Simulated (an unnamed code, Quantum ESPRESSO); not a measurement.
# Evanescent states of MgTe, zinc blende type, lattice constant set to 6.539 Å, part 2 of 4

How good a tunnel barrier is MgTe, zinc blende type, lattice constant set to 6.539 Å?

Quantum ESPRESSO 7.5; plane-wave DFT, LDA, GBRV ultrasoft pseudopotentials; cross-check by the unnamed code with PAW datasets.

So far. Step 2 (Ground state): The run needed 10 iterations to bring the estimated error under 1e-09 Ry.

The structure was built from a prototype and need not be the compound's stable phase.

## 3. Complex bands with pwcond.x

Level of this step: complex band structure by pwcond; plane-wave DFT, LDA, GBRV ultrasoft pseudopotentials (Quantum ESPRESSO).

ikind = 0 solves one period of the crystal for all kz, real and complex, at each energy and k across. ewind and epsproj trim the two-dimensional plane-wave basis; nz1 sets the subslabs.

cbs.in reads:

```
&inputcond
  outdir = './out'
  prefixl = 'scf'
  band_file = 'cbs'
  ikind = 0
  ewind = 4.0
  epsproj = 1e-05
  nz1 = 7
  energy0 = 4.93
  denergy = -0.17
/
4
  0.00000000 0.00000000 1.00000000
  0.50000000 0.00000000 1.00000000
  0.50000000 0.50000000 1.00000000
  0.25000000 0.00000000 1.00000000
42
```

Launch:

```bash
$ OMP_NUM_THREADS=1 mpirun -n 2 pwcond.x -in cbs.in > cbs.out
```

What it wrote:

```text
[banner, memory and clock lines left out]
Program PWCOND v.7.5 starts

          URL

     ./out/scf.save/

     IMPORTANT: XC functional enforced from input :
     Exchange-correlation= PZ
                           (   1   1   0   0   0   0   0)
     Any further DFT definition will be discarded
     Please, verify this is what you really want

     Reading collected, re-writing distributed wavefunctions

===== INPUT FILE containing the left lead =====

     GEOMETRY:

     lattice parameter (alat)  =       8.7377  a.u.
     the volume                =     943.4103 (a.u.)^3
     the cross section         =      76.3467 (a.u.)^2
     l of the unit cell        =       1.4142 (alat)
     number of atoms/cell      =            4
     number of atomic types    =            2

     crystal axes: (cart. coord. in units of alat)
               a(1) = (  1.0000  0.0000  0.0000 )
               a(2) = (  0.0000  1.0000  0.0000 )
               a(3) = (  0.0000  0.0000  1.4142 )

   Cartesian axes

     site n.     atom                  positions (alat units)
          1        Mg     tau(  1)=(  0.0000  0.0000  1.4142  )
          2        Te     tau(  2)=(  0.5000  0.0000  0.3536  )
          3        Mg     tau(  3)=(  0.5000  0.5000  0.7071  )
          4        Te     tau(  4)=(  0.0000  0.5000  1.0607  )

     nr1s                      =           36
     nr2s                      =           36
     nr3s                      =           50
     nr1sx                     =           36
     nr2sx                     =           36
     nr3sx                     =           50
     nr1                       =           40
     nr2                       =           40
     nr3                       =           60
     nr1x                      =           40
     nr2x                      =           40
     nr3x                      =           60

 _______________________________
  Radii of nonlocal spheres:

     type       ibeta     ang. mom.          radius (alat units)
       Mg         1         0                    0.1733
       Mg         2         0                    0.1733
       Mg         3         0                    0.1733
       Mg         4         1                    0.1733
       Mg         5         1                    0.1733
       Mg         6         2                    0.1733
       Mg         7         2                    0.1733
       Te         1         0                    0.3030
       Te         2         0                    0.3030
       Te         3         1                    0.3030
       Te         4         1                    0.3030
       Te         5         2                    0.3030
----- General information -----

----- Complex band structure calculation -----

     nrx                       =           36
     nry                       =           36
     nz1                       =            7

     energy0               =         4.9E+00
     denergy               =        -1.7E-01
     nenergy               =         42
     ecut2d                =         4.0E+01
     ewind                 =         4.0E+00
     epsproj               =         1.0E-05

     number of k_|| points=    4
                       cryst. coord.
        k(    1) = (   0.0000000   0.0000000), wk =   0.2500000
        k(    2) = (   0.5000000   0.0000000), wk =   0.2500000
        k(    3) = (   0.5000000   0.5000000), wk =   0.2500000
        k(    4) = (   0.2500000   0.0000000), wk =   0.2500000
----- Information about left lead -----

     nocros                   =           19
     noins                    =           45
     norb                     =           83
     norbf                    =           83
     nrz                      =           50

      iorb      type   ibeta   ang. mom.   m       position (alat)
        1        1       1        0        1   taunew(   1)=(  0.0000  0.0000  0.0000)
        2        1       2        0        1   taunew(   2)=(  0.0000  0.0000  0.0000)
        3        1       3        0        1   taunew(   3)=(  0.0000  0.0000  0.0000)
        4        1       4        1        1   taunew(   4)=(  0.0000  0.0000  0.0000)
        5        1       4        1        2   taunew(   5)=(  0.0000  0.0000  0.0000)
        6        1       4        1        3   taunew(   6)=(  0.0000  0.0000  0.0000)
        7        1       5        1        1   taunew(   7)=(  0.0000  0.0000  0.0000)
        8        1       5        1        2   taunew(   8)=(  0.0000  0.0000  0.0000)
        9        1       5        1        3   taunew(   9)=(  0.0000  0.0000  0.0000)
       10        1       6        2        1   taunew(  10)=(  0.0000  0.0000  0.0000)
       11        1       6        2        2   taunew(  11)=(  0.0000  0.0000  0.0000)
       12        1       6        2        3   taunew(  12)=(  0.0000  0.0000  0.0000)
       13        1       6        2        4   taunew(  13)=(  0.0000  0.0000  0.0000)
       14        1       6        2        5   taunew(  14)=(  0.0000  0.0000  0.0000)
       15        1       7        2        1   taunew(  15)=(  0.0000  0.0000  0.0000)
       16        1       7        2        2   taunew(  16)=(  0.0000  0.0000  0.0000)
       17        1       7        2        3   taunew(  17)=(  0.0000  0.0000  0.0000)
       18        1       7        2        4   taunew(  18)=(  0.0000  0.0000  0.0000)
       19        1       7        2        5   taunew(  19)=(  0.0000  0.0000  0.0000)
       20        2       1        0        1   taunew(  20)=(  0.5000  0.0000  0.3536)
       21        2       2        0        1   taunew(  21)=(  0.5000  0.0000  0.3536)
       22        2       3        1        1   taunew(  22)=(  0.5000  0.0000  0.3536)
       23        2       3        1        2   taunew(  23)=(  0.5000  0.0000  0.3536)
       24        2       3        1        3   taunew(  24)=(  0.5000  0.0000  0.3536)
       25        2       4        1        1   taunew(  25)=(  0.5000  0.0000  0.3536)
       26        2       4        1        2   taunew(  26)=(  0.5000  0.0000  0.3536)
       27        2       4        1        3   taunew(  27)=(  0.5000  0.0000  0.3536)
       28        2       5        2        1   taunew(  28)=(  0.5000  0.0000  0.3536)
       29        2       5        2        2   taunew(  29)=(  0.5000  0.0000  0.3536)
       30        2       5        2        3   taunew(  30)=(  0.5000  0.0000  0.3536)
       31        2       5        2        4   taunew(  31)=(  0.5000  0.0000  0.3536)
       32        2       5        2        5   taunew(  32)=(  0.5000  0.0000  0.3536)
       33        1       1        0        1   taunew(  33)=(  0.5000  0.5000  0.7071)
       34        1       2        0        1   taunew(  34)=(  0.5000  0.5000  0.7071)
       35        1       3        0        1   taunew(  35)=(  0.5000  0.5000  0.7071)
       36        1       4        1        1   taunew(  36)=(  0.5000  0.5000  0.7071)
       37        1       4        1        2   taunew(  37)=(  0.5000  0.5000  0.7071)
       38        1       4        1        3   taunew(  38)=(  0.5000  0.5000  0.7071)
       39        1       5        1        1   taunew(  39)=(  0.5000  0.5000  0.7071)
       40        1       5        1        2   taunew(  40)=(  0.5000  0.5000  0.7071)
       41        1       5        1        3   taunew(  41)=(  0.5000  0.5000  0.7071)
       42        1       6        2        1   taunew(  42)=(  0.5000  0.5000  0.7071)
       43        1       6        2        2   taunew(  43)=(  0.5000  0.5000  0.7071)
       44        1       6        2        3   taunew(  44)=(  0.5000  0.5000  0.7071)
       45        1       6        2        4   taunew(  45)=(  0.5000  0.5000  0.7071)
       46        1       6        2        5   taunew(  46)=(  0.5000  0.5000  0.7071)
       47        1       7        2        1   taunew(  47)=(  0.5000  0.5000  0.7071)
       48        1       7        2        2   taunew(  48)=(  0.5000  0.5000  0.7071)
       49        1       7        2        3   taunew(  49)=(  0.5000  0.5000  0.7071)
       50        1       7        2        4   taunew(  50)=(  0.5000  0.5000  0.7071)
       51        1       7        2        5   taunew(  51)=(  0.5000  0.5000  0.7071)
       52        2       1        0        1   taunew(  52)=(  0.0000  0.5000  1.0607)
       53        2       2        0        1   taunew(  53)=(  0.0000  0.5000  1.0607)
       54        2       3        1        1   taunew(  54)=(  0.0000  0.5000  1.0607)
       55        2       3        1        2   taunew(  55)=(  0.0000  0.5000  1.0607)
       56        2       3        1        3   taunew(  56)=(  0.0000  0.5000  1.0607)
       57        2       4        1        1   taunew(  57)=(  0.0000  0.5000  1.0607)
       58        2       4        1        2   taunew(  58)=(  0.0000  0.5000  1.0607)
       59        2       4        1        3   taunew(  59)=(  0.0000  0.5000  1.0607)
       60        2       5        2        1   taunew(  60)=(  0.0000  0.5000  1.0607)
       61        2       5        2        2   taunew(  61)=(  0.0000  0.5000  1.0607)
       62        2       5        2        3   taunew(  62)=(  0.0000  0.5000  1.0607)
       63        2       5        2        4   taunew(  63)=(  0.0000  0.5000  1.0607)
       64        2       5        2        5   taunew(  64)=(  0.0000  0.5000  1.0607)
       65        1       1        0        1   taunew(  65)=(  0.0000  0.0000  1.4142)
       66        1       2        0        1   taunew(  66)=(  0.0000  0.0000  1.4142)
       67        1       3        0        1   taunew(  67)=(  0.0000  0.0000  1.4142)
       68        1       4        1        1   taunew(  68)=(  0.0000  0.0000  1.4142)
       69        1       4        1        2   taunew(  69)=(  0.0000  0.0000  1.4142)
       70        1       4        1        3   taunew(  70)=(  0.0000  0.0000  1.4142)
       71        1       5        1        1   taunew(  71)=(  0.0000  0.0000  1.4142)
       72        1       5        1        2   taunew(  72)=(  0.0000  0.0000  1.4142)
       73        1       5        1        3   taunew(  73)=(  0.0000  0.0000  1.4142)
       74        1       6        2        1   taunew(  74)=(  0.0000  0.0000  1.4142)
       75        1       6        2        2   taunew(  75)=(  0.0000  0.0000  1.4142)
       76        1       6        2        3   taunew(  76)=(  0.0000  0.0000  1.4142)
       77        1       6        2        4   taunew(  77)=(  0.0000  0.0000  1.4142)
       78        1       6        2        5   taunew(  78)=(  0.0000  0.0000  1.4142)
       79        1       7        2        1   taunew(  79)=(  0.0000  0.0000  1.4142)
       80        1       7        2        2   taunew(  80)=(  0.0000  0.0000  1.4142)
       81        1       7        2        3   taunew(  81)=(  0.0000  0.0000  1.4142)
       82        1       7        2        4   taunew(  82)=(  0.0000  0.0000  1.4142)
       83        1       7        2        5   taunew(  83)=(  0.0000  0.0000  1.4142)
 ngper, shell number =          241          35
 ngper, n2d =          241         175
---  E-Ef =    4.9300000  k =    0.0000000   0.0000000
---  ie =          1  ik =          1
 Nchannels of the left tip =            1
 Right moving states:
   k1(2pi/a)   k2(2pi/a)   E-Ef (eV)
  -0.2003733  -0.0000000   4.9300000
 Left moving states:
   k1(2pi/a)   k2(2pi/a)   E-Ef (eV)
   0.2003737   0.0000000   4.9300000

---  E-Ef =    4.7600000  k =    0.0000000   0.0000000
---  ie =          2  ik =          1
 Nchannels of the left tip =            1
 Right moving states:
   k1(2pi/a)   k2(2pi/a)   E-Ef (eV)
  -0.2505775  -0.0000000   4.7600000
 Left moving states:
   k1(2pi/a)   k2(2pi/a)   E-Ef (eV)
   0.2505780   0.0000000   4.7600000
[... further energies and points left out ...]
---  E-Ef =   -1.8700000  k =    0.2500000   0.0000000
---  ie =         41  ik =          4
 Nchannels of the left tip =            1
 Right moving states:
   k1(2pi/a)   k2(2pi/a)   E-Ef (eV)
  -0.2221618   0.0000000  -1.8700000
 Left moving states:
   k1(2pi/a)   k2(2pi/a)   E-Ef (eV)
   0.2221618   0.0000000  -1.8700000

---  E-Ef =   -2.0400000  k =    0.2500000   0.0000000
---  ie =         42  ik =          4
 Nchannels of the left tip =            1
 Right moving states:
   k1(2pi/a)   k2(2pi/a)   E-Ef (eV)
  -0.2825366   0.0000000  -2.0400000
 Left moving states:
   k1(2pi/a)   k2(2pi/a)   E-Ef (eV)
   0.2825366   0.0000000  -2.0400000

Note: The following floating-point exceptions are signalling: IEEE_UNDERFLOW_FLAG
Note: The following floating-point exceptions are signalling: IEEE_UNDERFLOW_FLAG
```

Hardware: 2 MPI ranks of Arm Neoverse N1, shared host.

Read from the output:

* peak of the smallest κ at the zone centre: 0.147 Å⁻¹
* energy of the peak at the zone centre: 1.02 eV
* peak of the smallest κ at (1/2, 0): 0.255 Å⁻¹
* peak of the smallest κ at (1/2, 1/2): 0.33 Å⁻¹
* peak of the smallest κ at (1/4, 0): 0.275 Å⁻¹

K across = (0, 0) in the cell's reciprocal vectors; values within 0.0025 1/Å of each other count once, columns are sorted by size at each energy, a dash where no further value was kept. The Im kz of the slowest decaying states by energy, zero at the highest filled level of the SCF mesh:

```csv
energy (eV),decay 1 (Å⁻¹),decay 2 (Å⁻¹),decay 3 (Å⁻¹)
-2.04,0.597,0.812,1.19
-1.53,0.406,0.769,1.14
-1.02,0.723,1.08,1.55
-0.51,0.676,1.01,1.51
0.00,0.011,0.022,0.624
0.17,0.085,0.194,0.606
0.68,0.141,0.344,0.548
1.19,0.144,0.408,0.48
1.70,0.108,0.398,0.437
2.21,0.289,0.446,0.559
2.72,0.038,0.418,0.439
3.40,0.408,1.15,1.17
3.91,0.034,0.368,1.10
4.42,0.146,0.307,1.04
4.93,0.167,0.209,0.98
```

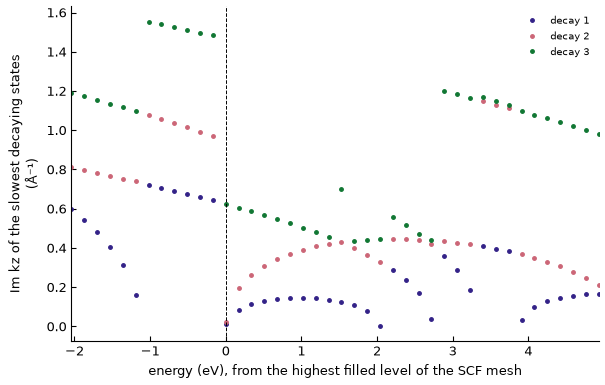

Im kz of the slowest decaying states, plotted against energy.

K across = (0, 0) in the cell's reciprocal vectors. The Re kz of states that move upwards by energy, zero at the highest filled level of the SCF mesh:

| energy (eV) | channel 1 (Å⁻¹) | channel 2 (Å⁻¹) | channel 3 (Å⁻¹) |
| --- | --- | --- | --- |
| -2.040 | 0.444 | - | - |
| -1.530 | -0.395 | - | - |
| -1.020 | -0.285 | 0.220 | 0.220 |
| -0.510 | -0.405 | -0.405 | -0.177 |
| 0.000 | - | - | - |
| 0.510 | - | - | - |
| 1.020 | - | - | - |
| 1.530 | - | - | - |
| 2.040 | - | - | - |
| 2.550 | 0.160 | - | - |
| 3.060 | 0.243 | 0.250 | - |
| 3.570 | 0.246 | 0.346 | 0.407 |
| 4.080 | -0.424 | - | - |
| 4.420 | -0.331 | - | - |

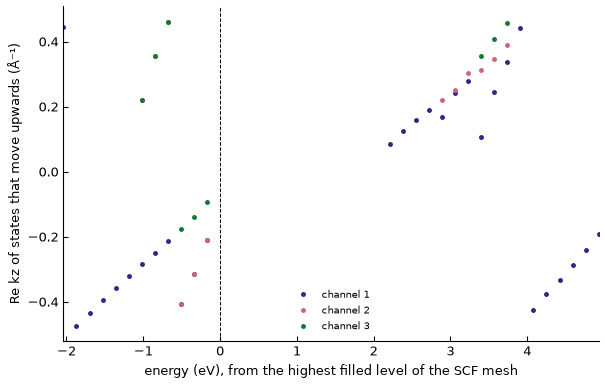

Re kz of states that move upwards against energy.

K across = (1/2, 0) in the cell's reciprocal vectors; values within 0.0025 1/Å of each other count once, columns are sorted by size at each energy, a dash where no further value was kept. The Im kz of the slowest decaying states by energy, zero at the highest filled level of the SCF mesh:

| energy (eV) | decay 1 (Å⁻¹) | decay 2 (Å⁻¹) | decay 3 (Å⁻¹) |
| --- | --- | --- | --- |
| -2.04 | 0.136 | 0.999 | 1.18 |
| -1.53 | 0.046 | 0.899 | 1.13 |
| -1.02 | 0.761 | 1.08 | 1.72 |
| -0.51 | 0.433 | 1.02 | 1.69 |
| 0.00 | 0.173 | 0.607 | 0.968 |
| 0.17 | 0.199 | 0.643 | 0.948 |
| 0.68 | 0.242 | 0.688 | 0.889 |
| 1.19 | 0.255 | 0.692 | 0.826 |
| 1.70 | 0.245 | 0.677 | 0.761 |
| 2.21 | 0.209 | 0.649 | 0.691 |
| 2.72 | 0.128 | 0.61 | 0.615 |
| 3.40 | 0.498 | 0.542 | 1.35 |
| 3.91 | 0.383 | 0.476 | 1.30 |
| 4.42 | 0.197 | 0.392 | 1.24 |
| 4.93 | 0.119 | 0.275 | 1.19 |

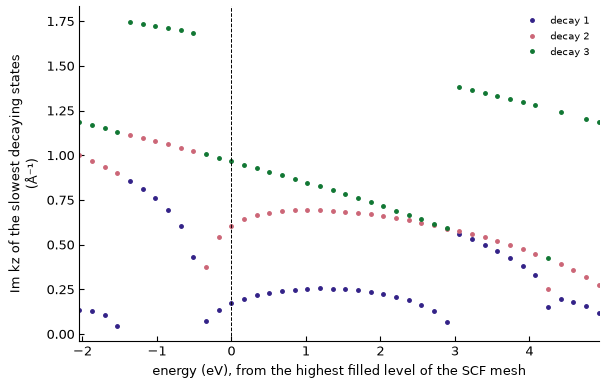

Im kz of the slowest decaying states, plotted against energy.

K across = (1/2, 1/2) in the cell's reciprocal vectors; values within 0.0025 1/Å of each other count once, columns are sorted by size at each energy, a dash where no further value was kept. Im kz of the slowest decaying states against energy, zero at the highest filled level of the SCF mesh:

```
energy (eV)  decay 1 (Å⁻¹)  decay 2 (Å⁻¹)  decay 3 (Å⁻¹)
     -2.040          0.143          0.433           1.75
     -1.530          0.224           1.72           1.88
     -1.020          0.124          0.171           1.68
     -0.510          0.259          0.312           1.65
      0.000          0.309          0.345           1.61
      0.510          0.328          0.345           1.57
      1.020          0.325          0.328           1.53
      1.530          0.287          0.312           1.48
      2.040          0.228          0.281           1.44
      2.550          0.121          0.231           1.40
      3.060          0.147           1.35           1.58
      3.570           1.30           1.54           1.56
      4.080           1.25           1.50           1.51
      4.420           1.22           1.47           1.48
```

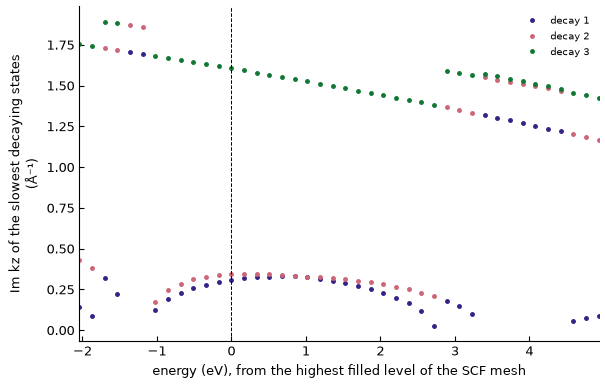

Im kz of the slowest decaying states against energy.

K across = (1/4, 0) in the cell's reciprocal vectors; values within 0.0025 1/Å of each other count once, columns are sorted by size at each energy, a dash where no further value was kept. The Im kz of the slowest decaying states by energy, zero at the highest filled level of the SCF mesh:

| energy (eV) | decay 1 (Å⁻¹) | decay 2 (Å⁻¹) | decay 3 (Å⁻¹) |
| --- | --- | --- | --- |
| -2.04 | 0.13 | 0.698 | 1.01 |
| -1.53 | 0.535 | 0.953 | 1.30 |
| -1.02 | 0.125 | 0.235 | 0.896 |
| -0.51 | 0.059 | 0.836 | 1.19 |
| 0.00 | 0.147 | 0.167 | 0.775 |
| 0.17 | 0.187 | 0.286 | 0.754 |
| 0.68 | 0.25 | 0.452 | 0.689 |
| 1.19 | 0.273 | 0.538 | 0.62 |
| 1.70 | 0.271 | 0.544 | 0.6 |
| 2.21 | 0.247 | 0.455 | 0.711 |
| 2.72 | 0.189 | 0.341 | 0.675 |
| 3.40 | 0.052 | 0.614 | 0.732 |
| 3.91 | 0.118 | 0.152 | 0.555 |
| 4.42 | 0.143 | 0.15 | 0.473 |
| 4.93 | 0.065 | 0.077 | 0.193 |

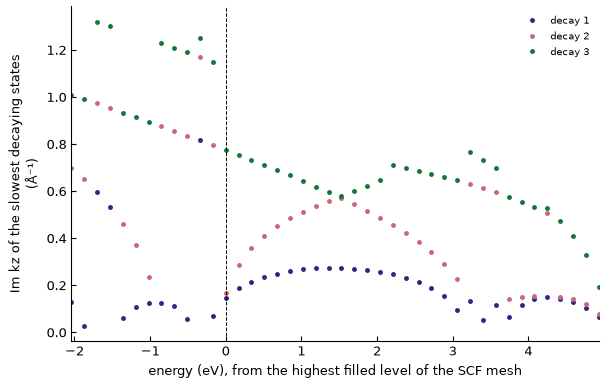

Im kz of the slowest decaying states against energy.

(Part 2 of 4 ends here.)

[Logs are printed without paths, hosts, clocks, repeated set-up lines and the standing remarks that a program may print on its own settings, such as how far it seeks lower states.]

[Hosts, paths, dates, database ids (printed as entryN), source tags and the programs' standing remarks are cut or masked in the printed files.]

[Maps of the electrostatic potential energy from the unnamed code leave out the sawtooth potential of an applied field or a dipole correction, so their vacuum need not be flat; planar profiles and work functions include it.]
